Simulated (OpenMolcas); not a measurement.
# P₂H₄: single-point calculation

System: P₂H₄, SMILES PP.
Method: HF/STO-3G, RHF (OpenMolcas 26.06).

The geometry comes from this level: PBE0-D4/def2-TZVP.

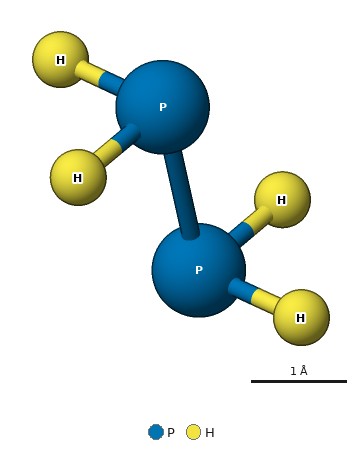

Figure 1. The input geometry (ball-and-stick view, seen at a tilt). Bond lengths as drawn: H–P 1.42 Å and P–P 2.23 Å.

Input file
```
&GATEWAY
Coord
6
bohr
P      0.68993901    -1.98194476    -0.15552446
P     -0.69012798     1.98251168     0.14758761
H     -0.93919388    -2.87540727     1.78579119
H     -1.08111232    -2.63219952    -2.06906113
H      0.95015430     2.88107645    -1.78182276
H      1.07034088     2.62596342     2.07302956
Basis=STO-3G
Group=NoSym
&SEWARD
&SCF
PrOrbitals=1 1
```

Run as:
```bash
export MOLCAS_MEM=1860
pymolcas step1.input > step1.log
```

Log
```
--- Start Module: gateway ---

                                              &GATEWAY

                       available to each process: 1.9 GB of memory, 1 thread

++    Symmetry information:
      ---------------------

                    Character Table for C1

                             E
                    a        1  x, y, xy, Rz, z, xz, Ry, yz, Rx, I
--

++    Basis set information:
      ----------------------

      Basis set label: P.STO-3G.........

      Electronic valence basis set:
      ------------------
      Associated Effective Charge  15.000000 au
      Associated Actual Charge     15.000000 au
      Nuclear Model: Point charge

      Shell  nPrim  nBasis  Cartesian Spherical Contaminant
         s       9       3        X
         p       6       2        X

      Basis set label: H.STO-3G.........

      Electronic valence basis set:
      ------------------
      Associated Effective Charge   1.000000 au
      Associated Actual Charge      1.000000 au
      Nuclear Model: Point charge

      Shell  nPrim  nBasis  Cartesian Spherical Contaminant
         s       3       1        X
--

++    Molecular structure info:
      -------------------------

                    ************************************************
                    **** Cartesian Coordinates / bohr, angstrom ****
                    ************************************************

     Center  Label                x              y              z                     x              y              z
        1      P1               0.689939      -1.981945      -0.155524              0.365100      -1.048800      -0.082300
        2      P2              -0.690128       1.982512       0.147588             -0.365200       1.049100       0.078100
        3      H3              -0.939194      -2.875407       1.785791             -0.497000      -1.521600       0.945000
        4      H4              -1.081112      -2.632200      -2.069061             -0.572100      -1.392900      -1.094900
        5      H5               0.950154       2.881076      -1.781823              0.502800       1.524600      -0.942900
        6      H6               1.070341       2.625963       2.073030              0.566400       1.389600       1.097000

                    ***************************************
                    *    InterNuclear Distances / bohr    *
                    ***************************************

               1 P1            2 P2            3 H3            4 H4            5 H5            6 H6
    1 P1       0.000000
    2 P2       4.208726        0.000000
    3 H3       2.687202        5.132750        0.000000
    4 H4       2.687206        5.134390        3.865123        0.000000
    5 H5       5.134348        2.687112        7.030975        5.882581        0.000000
    6 H6       5.132638        2.687119        5.863942        7.030928        3.865154        0.000000

                    *******************************************
                    *    InterNuclear Distances / angstrom    *
                    *******************************************

               1 P1            2 P2            3 H3            4 H4            5 H5            6 H6
    1 P1       0.000000
    2 P2       2.227162        0.000000
    3 H3       1.422006        2.716134        0.000000
    4 H4       1.422008        2.717002        2.045335        0.000000
    5 H5       2.716980        1.421958        3.720632        3.112928        0.000000
    6 H6       2.716075        1.421962        3.103064        3.720607        2.045351        0.000000

                    **************************************
                    *    Valence Bond Angles / degree    *
                    **************************************
                          Atom centers                 Phi
                      3 H3       1 P1       4 H4        91.97
                      5 H5       2 P2       6 H6        91.98
--

            Nuclear Potential Energy             88.61905393 au

--- Stop Module: gateway /rc=_RC_ALL_IS_WELL_ ---

--- Start Module: seward ---

                                              &SEWARD

                       available to each process: 1.9 GB of memory, 1 thread

               SEWARD will generate:
                  Multipole Moment integrals up to order  2
                  Kinetic Energy integrals
                  Nuclear Attraction integrals (point charge)
                  One-Electron Hamiltonian integrals
                  Velocity integrals
                  Orbital angular momentum around ( -0.0001   0.0003  -0.0036 )
                  Velocity quadrupole around ( -0.0001   0.0003  -0.0036 )
                  Two-Electron Repulsion integrals

                   Integrals are discarded if absolute value <: 1.00E-14
                   Integral cutoff threshold is set to       <: 1.00E-16

            Nuclear Potential Energy             88.61905393 au

      Basis set specifications :
      Symmetry species         a
      Basis functions           22

--- Stop Module: seward /rc=_RC_ALL_IS_WELL_ ---
--- Module seward spent 1 second ---

--- Start Module: scf ---

                                                &SCF

                       available to each process: 1.9 GB of memory, 1 thread

++    Input section:
      --------------

      Header of the integral files:

      Cartesian coordinates in angstrom:
      -----------------------------------------------------
      No.  Label        X            Y            Z
      -----------------------------------------------------
       1   P1         0.36510000  -1.04880000  -0.08230000
       2   P2        -0.36520000   1.04910000   0.07810000
       3   H3        -0.49700000  -1.52160000   0.94500000
       4   H4        -0.57210000  -1.39290000  -1.09490000
       5   H5         0.50280000   1.52460000  -0.94290000
       6   H6         0.56640000   1.38960000   1.09700000
      -----------------------------------------------------
      Nuclear repulsion energy =   88.61905393
--

++    Orbital specifications:
      -----------------------

      Symmetry species               1
                                     a
      Frozen orbitals                0
      Occupied orbitals             17
      Secondary orbitals             5
      Deleted orbitals               0
      Total number of orbitals      22
      Number of basis functions     22
--

      Molecular charge                           0.000

++    Optimization specifications:
      ----------------------------

      SCF Algorithm: Conventional
      Minimized density differences are used
      Number of density matrices in core                 5
      Maximum number of NDDO SCF iterations            400
      Maximum number of HF SCF iterations              400
      Threshold for SCF energy change             1.00E-09
      Threshold for density matrix                1.00E-04
      Threshold for Fock matrix                   1.50E-04
      Threshold for linear dependence             1.00E-09
      Threshold at which DIIS is turned on        1.50E-01
      Maximum depth in the DIIS procedure                5
      Maximum depth in the BFGS Hessian update          30
      Threshold at which QNR/C2DIIS is turned on  7.50E-02
      Threshold for Norm(delta) (QNR/C2DIIS)      1.00E-03
      All orbitals punched on: SCFORB
--

      Input vectors read from INPORB
      Orbital file label: *Guess orbitals

++ Convergence information
                                   SCF        iterations: Energy and convergence statistics

Iter     Tot. SCF        One-elec.       Two-elec.     Energy      Max Dij or  Max Fij      DNorm      TNorm      AccCon     Time
         Energy          Energy          Energy        Change      Delta Norm                                                in Sec.
   1  -676.067090006 -1117.195105305   352.508961375   0.00E+00    8.87E-02*   2.32E-01*    9.23E+00   1.00E+02   None         0.
   2  -676.135281662 -1117.358880322   352.604544735  -6.82E-02*   1.72E-02*   1.40E-02*    6.34E-01   1.00E+02   EDIIS        0.
   3  -676.136198582 -1117.360882544   352.605630037  -9.17E-04*   2.00E-03*   2.85E-03*    5.06E-02   1.00E+02   c2DIIS       0.
   4  -676.136235819 -1117.366549133   352.611259389  -3.72E-05*   4.23E-04    2.84E-04*    2.15E-03   1.00E+02   QNRc2DIIS    0.
   5  -676.136236323 -1117.367037477   352.611747229  -5.04E-07*   1.38E-04    6.51E-05     3.96E-04   1.00E+02   QNRc2DIIS    0.
   6  -676.136236355 -1117.367183450   352.611893170  -3.21E-08*   1.39E-05    4.22E-06     5.55E-05   1.00E+02   QNRc2DIIS    0.
   7  -676.136236355 -1117.367176500   352.611886220  -2.28E-10    4.36E-07    3.07E-07     2.00E-05   1.00E+02   QNRc2DIIS    0.

       Convergence after   7 Iterations
--

 *****************************************************************************************************************************
 *                                             SCF/KS-DFT Program, Final results                                             *
 *                                                       Final Results                                                       *
 *****************************************************************************************************************************

::    Total SCF energy                               -676.1362363551
      One-electron energy                           -1117.3671765001
      Two-electron energy                             352.6118862199
      Nuclear repulsion energy                         88.6190539251
      Kinetic energy (interpolated)                   667.6733790836
      Virial theorem                                    1.0126751456
      Total spin, S(S+1)                                0.0000000000
      Total spin, S                                     0.0000000000
      Max non-diagonal density matrix element           0.0000005756
      Max non-diagonal Fock matrix element              0.0000000574

      All orbitals with orbital energies smaller than  E(LUMO)+0.5 are printed

++    Molecular orbitals:
      -------------------

      Title: SCF orbitals

      Molecular orbitals for symmetry species 1: a

          Orbital            1         2         3         4         5         6         7         8         9        10
          Energy          -78.9164  -78.9163   -7.2368   -7.2351   -5.0602   -5.0592   -5.0586   -5.0581   -5.0563   -5.0562
          Occ. No.          2.0000    2.0000    2.0000    2.0000    2.0000    2.0000    2.0000    2.0000    2.0000    2.0000

          Orbital           11        12        13        14        15        16        17        18        19        20
          Energy           -0.8456   -0.7158   -0.4762   -0.4203   -0.3671   -0.3542   -0.2394    0.3540    0.4470    0.4860
          Occ. No.          2.0000    2.0000    2.0000    2.0000    2.0000    2.0000    2.0000    0.0000    0.0000    0.0000

          Orbital           21        22
          Energy            0.5673    0.5738
          Occ. No.          0.0000    0.0000

--

++    Molecular charges:
      ------------------

      Mulliken charges per centre and basis function type
      ---------------------------------------------------

                P1      P2      H3      H4      H5      H6
      1s       1.9998  1.9998  1.1199  1.1199  1.1199  1.1199
      2s       1.9944  1.9944  0.0000  0.0000  0.0000  0.0000
      2px      1.9820  1.9820  0.0000  0.0000  0.0000  0.0000
      2pz      1.9727  1.9727  0.0000  0.0000  0.0000  0.0000
      2py      1.9755  1.9755  0.0000  0.0000  0.0000  0.0000
      3s       1.7479  1.7478  0.0000  0.0000  0.0000  0.0000
      3px      1.3035  1.3037  0.0000  0.0000  0.0000  0.0000
      3pz      0.8342  0.8340  0.0000  0.0000  0.0000  0.0000
      3py      0.9503  0.9503  0.0000  0.0000  0.0000  0.0000
      Total   14.7603 14.7603  1.1199  1.1199  1.1199  1.1199

      N-E      0.2397  0.2397 -0.1199 -0.1199 -0.1199 -0.1199

      Total electronic charge=   34.000000

      Total            charge=   -0.000000
--

++    Molecular properties:
      ---------------------

      Charge (e):
                      =   -0.0000
      Dipole Moment (debye):
      Origin of the operator (angstrom)=   -0.0000    0.0001   -0.0019
                   X=  1.8216E-04               Y= -4.1486E-05               Z=  1.8769E-03           Total=  1.8862E-03
      Quadrupole Moment (debye*angstrom):
      Origin of the operator (angstrom)=   -0.0000    0.0001   -0.0019
                  XX= -2.7429E+01              XY=  1.5768E+00              XZ=  1.8046E-01              YY= -2.6279E+01
                  YZ= -1.2867E-01              ZZ= -2.5133E+01
      In traceless form (debye*angstrom)
                  XX= -1.7232E+00              XY=  2.3651E+00              XZ=  2.7069E-01              YY=  1.5891E-03
                  YZ= -1.9301E-01              ZZ=  1.7216E+00
--

--- Stop Module: scf /rc=_RC_ALL_IS_WELL_ ---

.##################.
.# Happy landing! #.
.##################.

    Timing: Wall=2.40 User=1.63 System=0.60
```

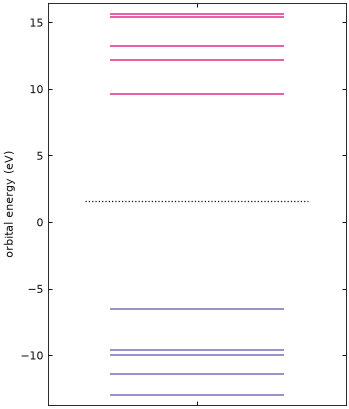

Figure 2. Orbital energies near the frontier; the dotted line parts filled from empty levels, and levels within 0.02 eV of each other stand side by side. Highest filled −6.51 eV, lowest empty 9.63 eV, 16.14 eV apart.

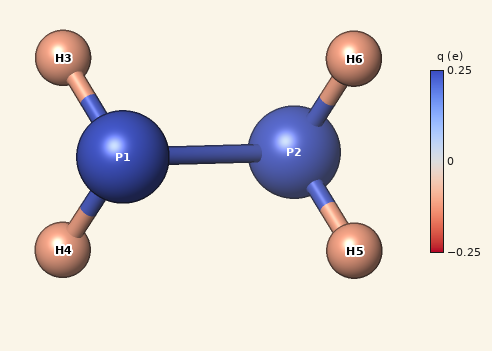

Figure 3. Mulliken charges, as the colour of each atom (ball-and-stick view, seen on its broad side; atoms are numbered from 1 in the order of the input). By element: P +0.24 and H −0.12 e.

Results in brief

| quantity | value |
| --- | --- |
| outcome | converged |
| total energy | −676.136236 hartree |
| basis functions | 22 |
| HOMO | −6.51 eV |
| LUMO | 9.63 eV |
| dipole moment | 0.00 debye |
| hardware | 1 thread of AMD EPYC (Zen 3), 192 GiB of memory available, shared host |
| wall time | 2.8 s |
| peak memory | 0.37 GiB |
